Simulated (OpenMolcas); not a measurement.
# HF (hydrogen fluoride): a chain of runs

We compute a series of 9 runs (HF/pcseg-0, CASSCF(8,5)/pcseg-0, CASPT2(8,5)/pcseg-0, CASPT2[IPEA 0](8,5)/pcseg-0, SC-NEVPT2(8,5)/pcseg-0, PC-NEVPT2(8,5)/pcseg-0, MC-PDFT[tPBE](8,5)/pcseg-0, MRCI(8,5)/pcseg-0, and more) of HF (hydrogen fluoride). 

The results are computed with OpenMolcas 26.06.

1 further run of the same task is left out (set aside as unsound or not needed).

## (1) The system as given

The species is HF (2 atoms), meant as a singlet with charge 0. SMILES: `F`. The F1–H2 distance was set to 1.380 Å, away from the relaxed value.

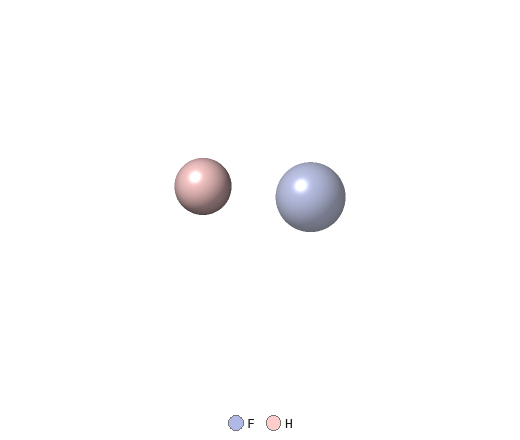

Viewed from a chosen angle; fluorine light blue, hydrogen pink.

## (2) The energy at HF/pcseg-0 (run 1)

step1.inp

```
* FH Hartree-Fock
>>> EXPORT MOLCAS_PRINT=2

&GATEWAY
 BasLib
 $CurrDir
 Coord
 2
 angstrom
 F       -0.779965       0.289187      -0.392782
 H        0.390000      -0.144600       0.196400
 Basis
 pcseg-0
 Group
 NoSym

&SEWARD

&SCF
 PrOrbitals
 1 1
```

The basis set pcseg-0 is read from a file made from the Basis Set Exchange's data (not shown).

Started as:

```sh
$ export MOLCAS_MEM=1860
$ pymolcas step1.inp > step1.log
```

What it wrote:

```text
--- Start Module: gateway ---
[...]
--- Stop Module: gateway /rc=_RC_ALL_IS_WELL_ ---
--- Start Module: seward ---
[...]
      Basis functions           11
--- Stop Module: seward /rc=_RC_ALL_IS_WELL_ ---
--- Start Module: scf ---
[...]
       Convergence after   9 Iterations
[...]
::    Total SCF energy                                -99.6121818594
[...]
      Total spin, S                                     0.0000000000
[...]
      Total electronic charge=   10.000000
      Total            charge=   -0.000000
[...]
      Dipole Moment (debye):
      Origin of the operator (angstrom)=   -0.7210    0.2673   -0.3631
                   X=  2.2892E+00               Y= -8.4876E-01               Z=  1.1528E+00           Total=  2.7000E+00
      Quadrupole Moment (debye*angstrom):
[...]
--- Stop Module: scf /rc=_RC_ALL_IS_WELL_ ---
[...]
```

It took 1.3 s on 1 thread of Arm Neoverse V2, shared host; peak memory 0.37 GiB.

## (3) A single-point energy at CASSCF(8,5)/pcseg-0 (run 2)

step2.inp

```
* FH CASSCF
>>> EXPORT MOLCAS_PRINT=2

&GATEWAY
  BasLib=$CurrDir
  Coord
  2
  angstrom
  F       -0.779965       0.289187      -0.392782
  H        0.390000      -0.144600       0.196400
  Basis=pcseg-0
  Group=NoSym

&SEWARD

&RASSCF
  FileOrb=$CurrDir/step1.ScfOrb
  Spin=1
  Nactel=8 0 0
  Inactive=1
  Ras2=5
  OrbListing=Nothing
  OrbAppear=Compact
```

The basis set pcseg-0 is read from a file made from the Basis Set Exchange's data (not shown).

Started as:

```sh
$ export MOLCAS_MEM=1860
$ pymolcas step2.inp > step2.log
```

What it wrote:

```text
--- Start Module: gateway ---
[...]
--- Stop Module: gateway /rc=_RC_ALL_IS_WELL_ ---
--- Start Module: seward ---
[...]
      Basis functions           11
--- Stop Module: seward /rc=_RC_ALL_IS_WELL_ ---
--- Start Module: rasscf ---
[...]
      Number of active orbitals                  5
[...]
      Spin quantum number                      0.0
[...]
      Active orbitals                            5
[...]
      Number of CSFs                            15
[...]
      Number of root(s) required                 1
[...]
      Convergence after  8 iterations
[...]
      printout of CI-coefficients larger than  0.05 for root  1
      energy=     -99.667739
      conf/sym  11111     Coeff  Weight
             1  22220  -0.96883 0.93863
             4  22202   0.24671 0.06087
      Natural orbitals and occupation numbers for root  1
      sym 1:   1.999579   1.999707   1.999707   1.878269   0.122738
      ************************************************************************************************************************
      *                                                    Final results                                                     *
[...]
::    RASSCF root number  1 Total energy:    -99.66773913
[...]
      Total electronic charge=   10.000000
      Total            charge=   -0.000000
[...]
      Dipole Moment (debye):
      Origin of the operator (angstrom)=   -0.7210    0.2673   -0.3631
                   X=  1.4877E+00               Y= -5.5158E-01               Z=  7.4917E-01           Total=  1.7546E+00
      Quadrupole Moment (debye*angstrom):
[...]
--- Stop Module: rasscf /rc=_RC_ALL_IS_WELL_ ---
[...]
```

Wall time 1.4 s (1 thread of Arm Neoverse V2, shared host); peak memory 0.37 GiB.

Runs 3 to 5 aren't shown in full; the table further down has their settings and results.

## (4) The energy at PC-NEVPT2(8,5)/pcseg-0 (run 6)

step6.inp

```
&GATEWAY
BasLib=$CurrDir
Coord
2
angstrom
F       -0.779965       0.289187      -0.392782
H        0.390000      -0.144600       0.196400
Basis=pcseg-0
Group=NoSym
&SEWARD
&RASSCF
FileOrb=$CurrDir/step2.RasOrb
Spin=1
Nactel=8 0 0
Inactive=1
Ras2=5
OrbListing=Nothing
OrbAppear=Compact
&CASPT2
PC-NEVPT2
Frozen=1
```

The basis set pcseg-0 is read from a file made from the Basis Set Exchange's data (not shown).

Started as:

```sh
$ export MOLCAS_MEM=1860
$ pymolcas step6.inp > step6.log
```

What it wrote:

```text
--- Start Module: gateway ---
[...]
--- Stop Module: gateway /rc=_RC_ALL_IS_WELL_ ---
[...]
      Basis functions           11
[...]
--- Start Module: rasscf ---
[...]
      Number of active orbitals                  5
[...]
      Spin quantum number                      0.0
[...]
      Active orbitals                            5
[...]
      Number of CSFs                            15
[...]
      Number of root(s) required                 1
[...]
      Convergence after  4 iterations
[...]
      printout of CI-coefficients larger than  0.05 for root  1
      energy=     -99.667739
      conf/sym  11111     Coeff  Weight
             1  22220  -0.96883 0.93863
             4  22202   0.24671 0.06087
      Natural orbitals and occupation numbers for root  1
      sym 1:   1.999579   1.999707   1.999707   1.878269   0.122739
      ************************************************************************************************************************
      *                                                    Final results                                                     *
[...]
::    RASSCF root number  1 Total energy:    -99.66773913
[...]
      Total electronic charge=   10.000000
      Total            charge=   -0.000000
[...]
      Dipole Moment (debye):
      Origin of the operator (angstrom)=   -0.7210    0.2673   -0.3631
                   X=  1.4877E+00               Y= -5.5158E-01               Z=  7.4917E-01           Total=  1.7546E+00
      Quadrupole Moment (debye*angstrom):
[...]
--- Stop Module: rasscf /rc=_RC_ALL_IS_WELL_ ---
--- Start Module: caspt2 ---
[...]
 ###    WARNING: User changed nr of frozen orbitals.                         ###
 ###############################################################################
[...]
      E2 (Variational):          -0.0917234146
[...]
      E2 (Variational):          -0.0906974283
      Total energy:             -99.7584365553
[...]
      Reference weight:           0.98373
[...]
::    PC-NEVPT2 Root  1     Total energy:    -99.75946254
[...]
--- Stop Module: caspt2 /rc=_RC_ALL_IS_WELL_ ---
[...]
```

Run time: 1.4 s. Hardware: 1 thread of Arm Neoverse V2, shared host; peak memory 0.37 GiB.

Runs 7 to 8 aren't shown in full; the table further down has their settings and results.

## (5) The energy at MRACPF(8,5)/pcseg-0 (run 9)

step9.inp

```
&GATEWAY
  BasLib=$CurrDir
  Coord
  2
  angstrom
  F       -0.779965       0.289187      -0.392782
  H        0.390000      -0.144600       0.196400
  Basis=pcseg-0
  Group=NoSym

&SEWARD

&RASSCF
  FileOrb=$CurrDir/step2.RasOrb
  Spin=1
  Nactel=8 0 0
  Inactive=1
  Ras2=5
  OrbListing=Nothing
  OrbAppear=Compact

&MOTRA
  LumOrb
  Frozen=1

&GUGA
  Electrons=8
  Spin=1
  Inactive=0
  Active=5
  CIAll=1

&MRCI
  ACPF
```

The basis set pcseg-0 is read from a file made from the Basis Set Exchange's data (not shown).

Started as:

```sh
$ export MOLCAS_MEM=1860
$ pymolcas step9.inp > step9.log
```

What it wrote:

```text
--- Start Module: gateway ---
[...]
--- Stop Module: gateway /rc=_RC_ALL_IS_WELL_ ---
[...]
      Basis functions           11
[...]
      Number of active orbitals                  5
[...]
      Spin quantum number                      0.0
[...]
      Active orbitals                            5
[...]
      Number of CSFs                            15
[...]
      Number of root(s) required                 1
[...]
      Convergence after  4 iterations
[...]
      printout of CI-coefficients larger than  0.05 for root  1
      energy=     -99.667739
      conf/sym  11111     Coeff  Weight
             1  22220  -0.96883 0.93863
             4  22202   0.24671 0.06087
      Natural orbitals and occupation numbers for root  1
      sym 1:   1.999579   1.999707   1.999707   1.878269   0.122739
      ************************************************************************************************************************
      *                                                    Final results                                                     *
[...]
::    RASSCF root number  1 Total energy:    -99.66773913
[...]
      Dipole Moment (debye):
      Origin of the operator (angstrom)=   -0.7210    0.2673   -0.3631
                   X=  1.4877E+00               Y= -5.5158E-01               Z=  7.4917E-01           Total=  1.7546E+00
      Quadrupole Moment (debye*angstrom):
[...]
      *** WARNING: Default frozen orbitals is overwritten by user input.
      *** Default values:   1
[...]
--- Start Module: guga ---
[...]
--- Stop Module: guga /rc=_RC_ALL_IS_WELL_ ---
--- Start Module: mrci ---
[...]
       USE THE DEFAULT ACPF G-VALUE GFAC=  0.25000000000000000
[...]
    MR ACPF CALCULATION.
[...]
            REFERENCE CI ENERGY:   -99.66773913
[...]
        ACPF CORRELATION ENERGY:    -0.10237774
                    ACPF ENERGY:   -99.77011687
[...]
      Total electronic charge=   10.000000
      Total            charge=   -0.000000
[...]
  ACPF State   1     Total energy:    -99.77011687
[...]
--- Stop Module: mrci /rc=_RC_ALL_IS_WELL_ ---
[...]
```

It took 1.5 s on 1 thread of Arm Neoverse V2, shared host; peak memory 0.37 GiB.

## (6) All runs side by side

```
run                        level   active rule  inactive  energy (Eh)  dipole moment (D) of the reference  wall time
  1                   HF/pcseg-0             –         –   -99.612182                                2.70      1.3 s
  2          CASSCF(8,5)/pcseg-0  full valence         1   -99.667739                                1.75      1.4 s
  3          CASPT2(8,5)/pcseg-0  full valence         1   -99.767291                                1.75      1.4 s
  4  CASPT2[IPEA 0](8,5)/pcseg-0  full valence         1   -99.767965                                1.75      1.4 s
  5       SC-NEVPT2(8,5)/pcseg-0  full valence         1   -99.758437                                1.75      1.4 s
  6       PC-NEVPT2(8,5)/pcseg-0  full valence         1   -99.759463                                1.75      1.4 s
  7   MC-PDFT[tPBE](8,5)/pcseg-0  full valence         1   -99.960675                                1.75      1.5 s
  8            MRCI(8,5)/pcseg-0  full valence         1   -99.768578                                1.75      1.4 s
  9          MRACPF(8,5)/pcseg-0  full valence         1   -99.770117                                1.75      1.5 s
```

## (7) What came out

| quantity | value |
| --- | --- |
| run 9, MRACPF(8,5)/pcseg-0: total energy | -99.77012 Eh |
| run 9, MRACPF(8,5)/pcseg-0: dipole moment (CASSCF density) | 1.75 D |

**Reading.** Below the HF energy at the same shape and in the same basis (pcseg-0): CASSCF(8,5) -55.6 mEh; CASPT2(8,5) -155.1 mEh; CASPT2[IPEA 0](8,5) -155.8 mEh; SC-NEVPT2(8,5) -146.3 mEh; PC-NEVPT2(8,5) -147.3 mEh; MRCI(8,5) -156.4 mEh. Active-space methods hold only the correlation inside their space unless a perturbation or CI step follows. All runs together took 13 s, the longest 1.5 s.
